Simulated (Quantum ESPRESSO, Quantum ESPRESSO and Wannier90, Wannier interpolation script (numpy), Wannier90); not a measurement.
**Turning the moments of 1T CrSe2 monolayer**

The moments of 1T CrSe2 monolayer are set along different axes. Does the Hall vector follow them, and does its size change?

Main program and level: Quantum ESPRESSO and Wannier90; PBE, plane waves, spinors with spin–orbit coupling; Wannier interpolation.

### 1. The starting structure

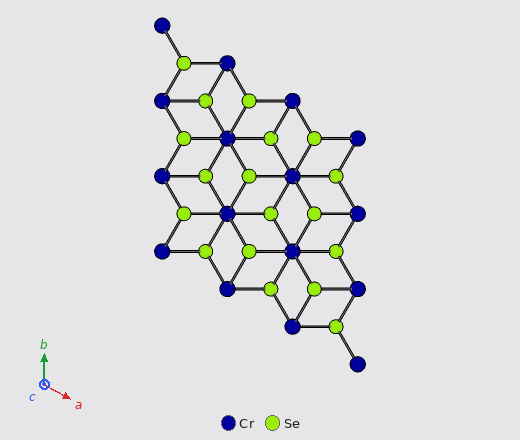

The cell as given, from above (chromium blue, selenium green). 3×3×1 cells are drawn. Some periodic images of atoms are drawn too.

The cell holds 3 atoms: 1 Cr and 2 Se. Its edges and angles: a = 3.553 Å, b = 3.553 Å, c = 15.990 Å, α = 90.0°, β = 90.0°, γ = 120.0°. own sheet built from covalent radii, 13 A of vacuum; start for a relaxation. Vacuum lies along c.

 

### 2. Coarse relaxation

The built sheet is only a guess, so atoms and in-plane cell are relaxed first, cheaply: no spin–orbit coupling and a coarse mesh. The height of the cell is held.

Input file relax.in:

```
&control
  calculation = 'vc-relax', prefix = 'w', outdir = './tmp', pseudo_dir = './pseudo', forc_conv_thr = 2e-03, etot_conv_thr = 1e-5, nstep = 45
/
&system
  ibrav = 0, nat = 3, ntyp = 2
  ecutwfc = 85
  occupations = 'smearing', smearing = 'fd', degauss = 0.003675
  nspin = 2
  starting_magnetization(1) = 0.321
/
&electrons
  conv_thr = 1e-09, mixing_beta = 0.4, electron_maxstep = 100
/
&ions
/
&cell
  cell_dofree = '2Dxy', press_conv_thr = 2.0
/
CELL_PARAMETERS angstrom
 3.5534800000 0.0000000000 0.0000000000
 -1.7767400000 3.0774040000 0.0000000000
 0.0000000000 0.0000000000 15.9900000000
ATOMIC_SPECIES
 Cr 1.0 Cr.upf
 Se 1.0 Se.upf
ATOMIC_POSITIONS crystal
 Cr 0.0000000000 0.0000000000 0.5000000000
 Se 0.3333333300 0.6666666700 0.5934616400
 Se 0.6666666700 0.3333333300 0.4065383600
K_POINTS automatic
 5 5 1 0 0 0
```

On the command line:

```
OMP_NUM_THREADS=1 mpirun -n 4 pw.x -nk 4 -in relax.in > relax.out
```

The log of the run:

```text
[excerpt: banner, timings and solver notes left out]
Program PWSCF v.7.5 starts
     bravais-lattice index     =            0
     lattice parameter (alat)  =       6.7151  a.u.
     unit-cell volume          =    1180.0039 (a.u.)^3
     number of atoms/cell      =            3
     number of atomic types    =            2
     number of electrons       =        46.00
     number of Kohn-Sham states=           28
[...]
Called by *egterg:
     Called by h_psi:
                                        0.00s GPU  (    1592 calls)
     General routines
     Parallel routines
=------------------------------------------------------------------------------=
   JOB DONE.
=------------------------------------------------------------------------------=
=------------------------------------------------------------------------------=
   JOB DONE.
=------------------------------------------------------------------------------=
[key lines of the parts left out:]
!    total energy              =    -663.05475441 Ry
total magnetization       =     2.17 Bohr mag/cell
the Fermi energy is     0.1408 ev
convergence has been achieved in  15 iterations
```

Wall time 5.5 min (4 MPI ranks of Arm Neoverse V1, shared host); 22 min of CPU time.

Over 11 geometries the lattice constant goes from 3.553 to 3.472 Å and the thickness between the outer atoms from 2.99 to 2.97 Å; the total force ends at 2.0e-4 eV/Å.

### 3. Relaxation

A finer mesh and a tighter force limit carry the relaxation on; a new start also renews the basis for the changed cell.

Input file relax.in:

```
&control
  calculation = 'vc-relax', prefix = 'w', outdir = './tmp', pseudo_dir = './pseudo', forc_conv_thr = 4e-04, etot_conv_thr = 1e-5, nstep = 45
/
&system
  ibrav = 0, nat = 3, ntyp = 2
  ecutwfc = 85
  occupations = 'smearing', smearing = 'fd', degauss = 0.003675
  nspin = 2
  starting_magnetization(1) = 0.321
/
&electrons
  conv_thr = 1e-09, mixing_beta = 0.4, electron_maxstep = 100
/
&ions
/
&cell
  cell_dofree = '2Dxy', press_conv_thr = 0.5
/
CELL_PARAMETERS angstrom
 3.4717566687 0.0000000000 0.0000000000
 -1.7358783344 3.0066294709 0.0000000000
 0.0000000000 0.0000000000 15.9900000000
ATOMIC_SPECIES
 Cr 1.0 Cr.upf
 Se 1.0 Se.upf
ATOMIC_POSITIONS crystal
 Cr 0.0000000000 0.0000000000 0.5000000000
 Se 0.3333333333 0.6666666667 0.5927196062
 Se 0.6666666667 0.3333333333 0.4072803938
K_POINTS automatic
 7 7 1 0 0 0
```

The log of the run:

```text
[excerpt: banner, timings and solver notes left out]
[banner, memory and clock lines left out]
     bravais-lattice index     =            0
     lattice parameter (alat)  =       6.5607  a.u.
     unit-cell volume          =    1126.3523 (a.u.)^3
     number of atoms/cell      =            3
     number of atomic types    =            2
     number of electrons       =        46.00
[...]
-0.00000168  -0.00000000   0.00000000           -0.25       -0.00        0.00
  -0.00000000  -0.00000168   0.00000000           -0.00       -0.25        0.00
   0.00000000   0.00000000  -0.00000566            0.00        0.00       -0.83
     XML data file, charge density, pseudopotentials, collected wavefunctions
                                        0.00s GPU  (    1638 calls)
                                        0.00s GPU  (    1638 calls)
[key lines of the parts left out:]
!    total energy              =    -663.05531765 Ry
total magnetization       =     2.26 Bohr mag/cell
the Fermi energy is     0.3289 ev
convergence has been achieved in  16 iterations
```

Elapsed: 5.3 min, on 4 MPI ranks.

Over 9 geometries the lattice constant goes from 3.472 to 3.455 Å and the thickness between the outer atoms from 2.97 to 3.00 Å; the total force ends at 0.011 eV/Å.

### 4. SCF on spinors, Quantum ESPRESSO

Without spin–orbit coupling the anomalous Hall conductivity of a collinear magnet vanishes, so the run uses two-component states. It also sets the energy scale for the windows of the Wannier step. With the coupling on, the direction of the moments lowers the symmetry and decides which components may be finite.

Starting order: parallel moments, majority spin along (0.00, 0.00, 1.00).

Input file scf.in:

```
&control
  calculation = 'scf', prefix = 'w', outdir = './tmp', pseudo_dir = './pseudo'
/
&system
  ibrav = 0, nat = 3, ntyp = 2
  ecutwfc = 80
  occupations = 'smearing', smearing = 'fd', degauss = 0.003675
  nbnd = 59
  noncolin = .true., lspinorb = .true.
  starting_magnetization(1) = 0.321, angle1(1) = 0.0000, angle2(1) = 0.0000
/
&electrons
  conv_thr = 1e-09, mixing_beta = 0.7, mixing_mode = 'local-TF', electron_maxstep = 100
/
CELL_PARAMETERS angstrom
 3.45522246 0.00000000 0.00000000
 -1.72761123 2.99231043 0.00000000
 0.00000000 0.00000000 15.99000000
ATOMIC_SPECIES
 Cr 1.0 Cr.upf
 Se 1.0 Se.upf
ATOMIC_POSITIONS crystal
 Cr 0.00000000 -0.00000000 0.50000000
 Se 0.33333333 0.66666667 0.59378858
 Se 0.66666667 0.33333333 0.40621142
K_POINTS automatic
 7 7 1 0 0 0
```

On the command line:

```
OMP_NUM_THREADS=1 mpirun -n 4 pw.x -nk 4 -in scf.in > scf.out
```

The log of the run:

```text
[excerpt: banner, timings and solver notes left out]
[banner, memory and clock lines left out]
     bravais-lattice index     =            0
     lattice parameter (alat)  =       6.5294  a.u.
     unit-cell volume          =    1115.6494 (a.u.)^3
     number of atoms/cell      =            3
     number of atomic types    =            2
     number of electrons       =        46.00
[...]
xc contribution           =    -123.24232895 Ry
     ewald contribution        =     547.30948917 Ry
     total magnetization       =     0.00    -0.00     2.28 Bohr mag/cell
     absolute magnetization    =     3.20 Bohr mag/cell
     convergence has been achieved in  46 iterations
     XML data file, charge density, pseudopotentials, collected wavefunctions
                                        0.00s GPU  (     493 calls)
                                        0.00s GPU  (     493 calls)
[key lines of the parts left out:]
!    total energy              =    -662.94640571 Ry
the Fermi energy is     0.3446 ev
```

Run time: 7 min. Hardware: 4 MPI ranks; 28 min of CPU time.

Read from the output:

| Quantity | Value |
| --- | --- |
| Fermi energy | 0.3446 eV |
| magnetization | 0, 0, 2.28 μB |
| absolute magnetization | 3.2 μB |

The run ends ferromagnetic, in the typed pattern.

### 5. Non-self-consistent run

This interface needs every point of a uniform mesh, without symmetry, and many empty states for the outer window.

Input file nscf.in:

```
&control
  calculation = 'nscf', prefix = 'w', outdir = './tmp', pseudo_dir = './pseudo', verbosity = 'low'
/
&system
  ibrav = 0, nat = 3, ntyp = 2
  ecutwfc = 80
  occupations = 'smearing', smearing = 'fd', degauss = 0.003675
  nbnd = 122
  noncolin = .true., lspinorb = .true.
  starting_magnetization(1) = 0.321, angle1(1) = 0.0000, angle2(1) = 0.0000
  nosym = .true., noinv = .true.
/
&electrons
  conv_thr = 1e-09, mixing_beta = 0.7, mixing_mode = 'local-TF', electron_maxstep = 100, diago_full_acc = .true.
/
CELL_PARAMETERS angstrom
 3.45522246 0.00000000 0.00000000
 -1.72761123 2.99231043 0.00000000
 0.00000000 0.00000000 15.99000000
ATOMIC_SPECIES
 Cr 1.0 Cr.upf
 Se 1.0 Se.upf
ATOMIC_POSITIONS crystal
 Cr 0.00000000 -0.00000000 0.50000000
 Se 0.33333333 0.66666667 0.59378858
 Se 0.66666667 0.33333333 0.40621142
K_POINTS crystal
25
 0.0000000000 0.0000000000 0.0000000000 0.04000000
 0.0000000000 0.2000000000 0.0000000000 0.04000000
 0.0000000000 0.4000000000 0.0000000000 0.04000000
 ... (the rest of the uniform mesh)
```

On the command line:

```
OMP_NUM_THREADS=1 mpirun -n 4 pw.x -nk 4 -in nscf.in > nscf.out
```

The log of the run:

```text
[excerpt: banner, timings and solver notes left out]
[banner, memory and clock lines left out]
     bravais-lattice index     =            0
     lattice parameter (alat)  =       6.5294  a.u.
     unit-cell volume          =    1115.6494 (a.u.)^3
     number of atoms/cell      =            3
     number of atomic types    =            2
     number of electrons       =        46.00
     number of Kohn-Sham states=          122
     kinetic-energy cutoff     =      80.0000  Ry
     charge density cutoff     =     320.0000  Ry
[...]
15.2711  15.2889  15.6535  15.7190  16.1884  16.2778  16.5955  16.6146
    17.2241  17.2314  17.8710  17.9076  17.9791  18.0420  18.3056  18.4015
    19.0186  19.0911  19.4331  19.4456  19.5343  19.5857  19.9778  20.2140
    20.8129  20.8706  21.0156  21.0853  22.0423  22.0659  22.3330  22.6007
    23.0140  23.0825
     the Fermi energy is     0.2543 ev
     (compare with:     0.3446 eV, computed in scf)
     XML data file, pseudopotentials, collected wavefunctions
                                        0.00s GPU  (     487 calls)
                                        0.00s GPU  (     487 calls)
```

The job ended after 12 min (4 MPI ranks).

### 6. Overlaps, projections and spin matrices

Overlaps between neighbouring points give spreads and the position operator; the spin matrices serve the spin current.

Input file pw2wan.in:

```
&inputpp
  outdir = './tmp', prefix = 'w', seedname = 'w'
  write_mmn = .true., write_amn = .true., write_spn = .true., spn_formatted = .true.
/
```

On the command line:

```
OMP_NUM_THREADS=1 mpirun -n 4 pw2wannier90.x -in pw2wan.in > pw2wannier90.out
```

The log of the run:

```text
[excerpt: banner, timings and solver notes left out]
[banner, memory and clock lines left out]
     Reading nscf_save data
     ./tmp/w.save/
     IMPORTANT: XC functional enforced from input :
     Exchange-correlation= PBE
                           (   1   4   3   4   0   0   0)
     Any further DFT definition will be discarded
     Please, verify this is what you really want
     Reading collected, re-writing distributed wavefunctions
      Spin CASE ( non-collinear )
  Wannier mode is: standalone
  -----------------
  *** Reading nnkp
  -----------------
[...]
0.000000    0.000000    2.313889  2  1  1    1.000000
[... cut ...]
  *** Compute  A projections
  Number of local k points =       25
  AMN calculated
  ---------------
  *** Compute  M
  ---------------
  Number of local k points =       25
  MMN calculated
  ------------------
  *** Compute  Spin
  ------------------
  Number of local k points =       25
  SPIN calculated
  *** Orbital terms are not computed
  *** SHC terms are not computed
  ----------------
  *** Write bands
  ----------------
  *** Plot info is not printed
  *** Parity info is not printed
  ------------
  *** Stop pp
  ------------
     Internal routines:
     Internal routines:
```

Wall time 60 s (4 MPI ranks); 4 min of CPU time.

### 7. Subspace and localisation

Wannier90 first disentangles the subspace, then fixes the gauge.

Input file w.win:

```
num_wann = 28
num_bands = 94
exclude_bands = 1-28
dis_win_max = 21.46
dis_froz_max = 3.34
dis_num_iter = 200
dis_conv_tol = 1e-7
dis_mix_ratio = 0.8
num_iter = 200
conv_tol = 1e-6
conv_window = 4
num_print_cycles = 50
guiding_centres = true
spinors = true
spn_formatted = true
write_u_matrices = true
begin projections
f=0.000000,-0.000000,0.500000:s;d
f=0.333333,0.666667,0.593789:s;p
f=0.666667,0.333333,0.406211:s;p
end projections
begin unit_cell_cart
ang
 3.45522246 0.00000000 0.00000000
 -1.72761123 2.99231043 0.00000000
 0.00000000 0.00000000 15.99000000
end unit_cell_cart
begin atoms_frac
Cr 0.00000000 -0.00000000 0.50000000
Se 0.33333333 0.66666667 0.59378858
Se 0.66666667 0.33333333 0.40621142
end atoms_frac
mp_grid = 5 5 1
begin kpoints
 0.0000000000 0.0000000000 0.0000000000
 0.0000000000 0.2000000000 0.0000000000
 0.0000000000 0.4000000000 0.0000000000
 ... (the rest of the uniform mesh)
end kpoints
```

On the command line:

```
OMP_NUM_THREADS=1 mpirun -n 4 wannier90.x w > wannier90.out
```

The log of the run:

```text
[excerpt: banners, tables of k-points and intermediate centres left out]
                                    SYSTEM
                                    ------
                              Lattice Vectors (Ang)
                    a_1     3.455222   0.000000   0.000000
                    a_2    -1.727611   2.992310   0.000000
                    a_3     0.000000   0.000000  15.990000
                   Unit Cell Volume:     165.32218  (Ang^3)
                        Reciprocal-Space Vectors (Ang^-1)
                    b_1     1.818460   1.049889  -0.000000
[...]
 All done: wannier90 exiting
```

Numbers from this step:

- gauge-invariant spread: 30.01 Å²
- diagonal spread: 0.03226 Å²
- off-diagonal spread: 5.347 Å²
- total spread: 35.39 Å²

Interpolated by postw90 (geninterp) along a path through the zone, the model misses the run's bands near the Fermi energy by 8.2 meV r.m.s. (52 meV at most).

[end of part 1 of 2]

[Logs and program files are shortened in this print: banners, set-up blocks, solver, clock and traceback lines can be left out without a mark of their own.]

[Logs are printed without paths, hosts, clocks, repeated set-up lines and the standing remarks that a program may print on its own settings, such as how far it seeks lower states.]

[Hosts, paths, dates, database ids (printed as entryN), source tags and the programs' standing remarks are cut or masked in the printed files.]

[Where a cell is said to come from a database of computed structures, the database is the Materials Project.]

[Lattice constants of own cells that a recipe calls measured were typed without a cited source.]
